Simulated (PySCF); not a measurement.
## Excited-state calculation of C2H3NO2

System: C2H3NO2.
Method: CIS/ccECP-aug-cc-pVDZ, RHF, core potentials ccecp (PySCF 2.14.0).

The geometry comes from this level: PBE0-D4/def2-TZVP.

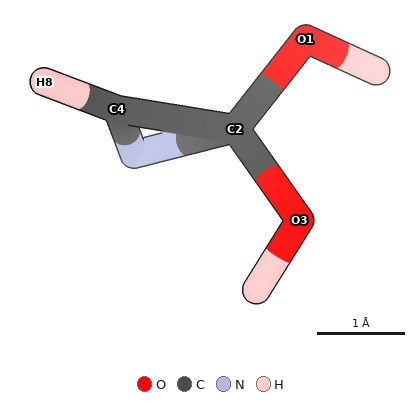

Figure 1. The structure (stick view, seen at a tilt; atoms are numbered from 1 in the order of the input). Bond lengths as drawn: C–C 1.42 Å, C–H 1.09 Å, C–N 1.27 to 1.47 Å, C–O 1.36 to 1.38 Å and H–O 0.96 Å.

### The input (input.py)
```python
from pyscf import gto, scf, tdscf

molecule = gto.Mole()
molecule.atom = [
    ('O', (-0.781800, 1.301000, 0.165100)),
    ('C', (-0.024100, 0.179500, 0.013900)),
    ('O', (1.314700, 0.516400, -0.043500)),
    ('C', (-0.523000, -1.088900, 0.408200)),
    ('N', (-0.500500, -0.917000, -0.848500)),
    ('H', (-0.359400, 2.004800, -0.340400)),
    ('H', (1.780800, -0.181800, -0.513100)),
    ('H', (-0.814700, -1.871000, 1.102400)),
]
molecule.basis = 'ccecp-aug-cc-pvdz'
molecule.max_memory = 1860
molecule.verbose = 4
molecule.ecp = 'ccecp'
molecule.spin = 0
molecule.build()

mf = scf.RHF(molecule)
mf.conv_tol = 1e-10
mf.kernel()
if not mf.converged:
    mf = mf.newton().run(mf.mo_coeff, mf.mo_occ)

energy = mf.e_tot
print('E(%s) = %.9f' % ('CIS', energy))

td = tdscf.TDA(mf)
td.nstates = 3
td.kernel()
td.analyze()
roots = td.e * 27.211386
osc = td.oscillator_strength()
print('state   eV      nm      f')
for i, (w, f) in enumerate(zip(roots, osc), 1):
    print('%3d %9.4f %8.1f %9.5f' % (i, w, 1239.842 / w, f))
```

Launched with:
```bash
OMP_NUM_THREADS=1 python input.py
```

### Log
```
PySCF version 2.14.0

[INPUT] num. atoms = 8
[INPUT] num. electrons = 28
[INPUT] charge = 0
[INPUT] spin (= nelec alpha-beta = 2S) = 0
[INPUT] symmetry False subgroup None
[INPUT] Mole.unit = angstrom
[INPUT] Symbol           X                Y                Z      unit          X                Y                Z       unit  Magmom
[INPUT]  1 O     -0.781800000000   1.301000000000   0.165100000000 AA   -1.477387884185   2.458533688059   0.311993783166 Bohr   0.0
[INPUT]  2 C     -0.024100000000   0.179500000000   0.013900000000 AA   -0.045542399602   0.339205839359   0.026267193131 Bohr   0.0
[INPUT]  3 O      1.314700000000   0.516400000000  -0.043500000000 AA    2.484422935966   0.975854570725  -0.082203086419 Bohr   0.0
[INPUT]  4 C     -0.523000000000  -1.088900000000   0.408200000000 AA   -0.988326763148  -2.057722777039   0.771386204047 Bohr   0.0
[INPUT]  5 N     -0.500500000000  -0.917000000000  -0.848500000000 AA   -0.945807925345  -1.732878856226  -1.603432616693 Bohr   0.0
[INPUT]  6 H     -0.359400000000   2.004800000000  -0.340400000000 AA   -0.679167569169   3.788522934528  -0.643262772802 Bohr   0.0
[INPUT]  7 H      1.780800000000  -0.181800000000  -0.513100000000 AA    3.365224282625  -0.343552209446  -0.969618474514 Bohr   0.0
[INPUT]  8 H     -0.814700000000  -1.871000000000   1.102400000000 AA   -1.539559873683  -3.535677579061   2.083234079721 Bohr   0.0

nuclear repulsion = 92.8886717028774
number of shells = 55
number of NR pGTOs = 318
number of NR cGTOs = 137
basis = ccecp-aug-cc-pvdz
ecp = ccecp

******** <class 'pyscf.scf.hf.RHF'> ********
method = RHF
initial guess = minao
damping factor = 0
level_shift factor = 0
DIIS = <class 'pyscf.scf.diis.CDIIS'>
diis_start_cycle = 1
diis_space = 8
diis_damp = 0
SCF conv_tol = 1e-10
SCF conv_tol_grad = None
SCF max_cycles = 50
direct_scf = True
direct_scf_tol = 1e-13
Set gradient conv threshold to 1e-05
Initial guess from minao.
init E= -54.3569322688077
  HOMO = -0.256014812068096  LUMO = -0.0170197439287179  gap/eV = 6.50339
cycle= 1 E= -53.8175246690649  delta_E= 0.539  |g|= 0.702  |ddm|= 6.39
  HOMO = -0.382812799808121  LUMO = 0.0419301591361114  gap/eV = 11.55784
cycle= 2 E= -53.9032605776617  delta_E= -0.0857  |g|= 0.374  |ddm|= 1.96
  HOMO = -0.390868497657545  LUMO = 0.0480840179802136  gap/eV = 11.94451
cycle= 3 E= -53.9306666987197  delta_E= -0.0274  |g|= 0.0602  |ddm|= 0.963
  HOMO = -0.390411588350837  LUMO = 0.0485160930313515  gap/eV = 11.94383
cycle= 4 E= -53.9318650317474  delta_E= -0.0012  |g|= 0.0214  |ddm|= 0.246
  HOMO = -0.392836495015939  LUMO = 0.0487659020449591  gap/eV = 12.01661
cycle= 5 E= -53.9319923268426  delta_E= -0.000127  |g|= 0.00672  |ddm|= 0.0681
  HOMO = -0.392807578531942  LUMO = 0.0486863458429672  gap/eV = 12.01366
cycle= 6 E= -53.9320141443493  delta_E= -2.18e-05  |g|= 0.00274  |ddm|= 0.0237
  HOMO = -0.392964124603275  LUMO = 0.0487078097478393  gap/eV = 12.01851
cycle= 7 E= -53.932019102673  delta_E= -4.96e-06  |g|= 0.001  |ddm|= 0.0129
  HOMO = -0.393087337616758  LUMO = 0.0487286265828244  gap/eV = 12.02242
cycle= 8 E= -53.932019950849  delta_E= -8.48e-07  |g|= 0.000356  |ddm|= 0.00618
  HOMO = -0.393071354788566  LUMO = 0.0487330367120462  gap/eV = 12.02211
cycle= 9 E= -53.9320200588007  delta_E= -1.08e-07  |g|= 0.000134  |ddm|= 0.00201
  HOMO = -0.393081623632127  LUMO = 0.0487355948666961  gap/eV = 12.02246
cycle= 10 E= -53.9320200727854  delta_E= -1.4e-08  |g|= 3.19e-05  |ddm|= 0.000906
  HOMO = -0.393082362868531  LUMO = 0.048735537463094  gap/eV = 12.02248
cycle= 11 E= -53.9320200735133  delta_E= -7.28e-10  |g|= 9.56e-06  |ddm|= 0.000208
  HOMO = -0.393082150939303  LUMO = 0.0487355420703286  gap/eV = 12.02247
cycle= 12 E= -53.9320200735507  delta_E= -3.74e-11  |g|= 3.8e-06  |ddm|= 4.73e-05
  HOMO = -0.393082369244306  LUMO = 0.0487355297001466  gap/eV = 12.02248
```

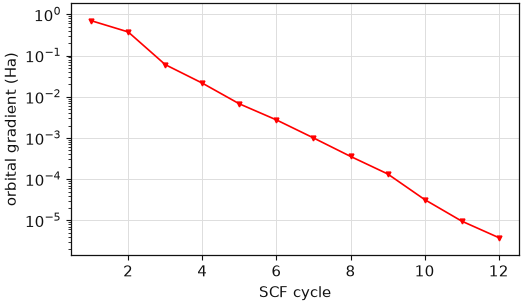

Figure 2. Convergence of the self-consistent field: orbital gradient against the SCF cycle. The residual falls at every step.

```
Extra cycle  E= -53.9320200735556  delta_E= -4.95e-12  |g|= 2.1e-06  |ddm|= 1.87e-05
converged SCF energy = -53.9320200735556
E(CIS) = -53.932020074

******** <class 'pyscf.tdscf.rhf.TDA'> for <class 'pyscf.scf.hf.RHF'> ********
nstates = 3 singlet
deg_eia_thresh = 1.000e-03
wfnsym = None
conv_tol = 1e-05
eigh lindep = 1e-12
eigh level_shift = 0
eigh max_cycle = 100

Excitation energies (eV)
[5.10513882 7.74905162 8.14925799]

** Singlet excitation energies and oscillator strengths **
      14 -> 18       -0.61369
      14 -> 21       -0.11562
      14 -> 22       -0.15331
      14 -> 23        0.15412
      14 -> 28        0.10079
      14 -> 15        0.57814
      14 -> 16       -0.28322
      14 -> 20        0.11747
      14 -> 23        0.14234
       8 -> 18       -0.17471
      10 -> 18       -0.28387
      11 -> 18        0.28393
      12 -> 18        0.40907
      12 -> 22        0.11016
      12 -> 23       -0.11139

** Transition electric dipole moments (AU) **
state          X           Y           Z        Dip. S.      Osc.
  1         0.0435     -0.0012     -0.0009      0.0019      0.0002
  2         0.0373      0.1353     -0.3761      0.1612      0.0306
  3        -0.0514      0.0420     -0.0202      0.0048      0.0010

WARN: ECP detected. Skipping calculation of transition velocity and magnetic dipole moments, which have not yet been implemented.

state   eV      nm      f
  1    5.1051    242.9   0.00024
  2    7.7491    160.0   0.03060
  3    8.1493    152.1   0.00096
```

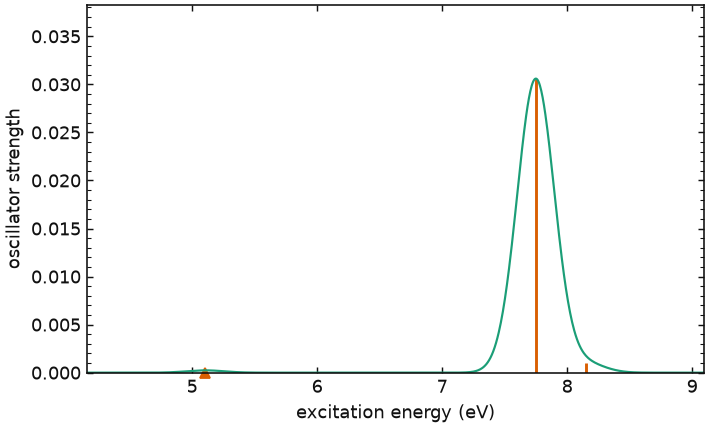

Figure 3. Computed excitations as sticks (degenerate states added up, dark ones marked on the axis), with a Gaussian envelope of 0.35 eV full width at half maximum, scaled to the tallest. Of the 3 states the lowest lies at 5.11 eV (f = 0.000); the strongest line is at 7.75 eV, or 160 nm (f = 0.031).

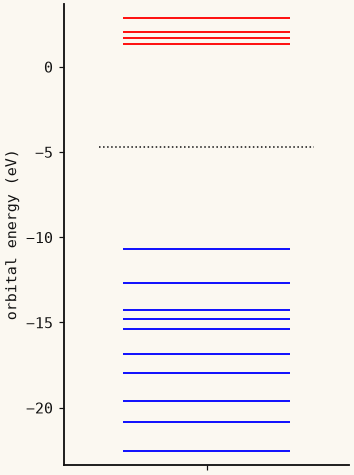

Figure 4. Orbital energies near the frontier (SCF reference); the dotted line parts filled from empty levels, and levels within 0.02 eV of each other stand side by side. Highest filled −10.70 eV, lowest empty 1.33 eV, 12.03 eV apart.

### Results in brief

| quantity | value |
| --- | --- |
| outcome | converged |
| total energy | −53.932020 hartree |
| basis functions | 137 |
| HOMO of the SCF reference | −10.70 eV |
| LUMO of the SCF reference | 1.33 eV |
| lowest excitation | 5.11 eV |
| hardware | 1 thread of Arm Neoverse N1, 24 GiB of memory available, shared host |
| wall time | 2 min |
| peak memory | 0.48 GiB |
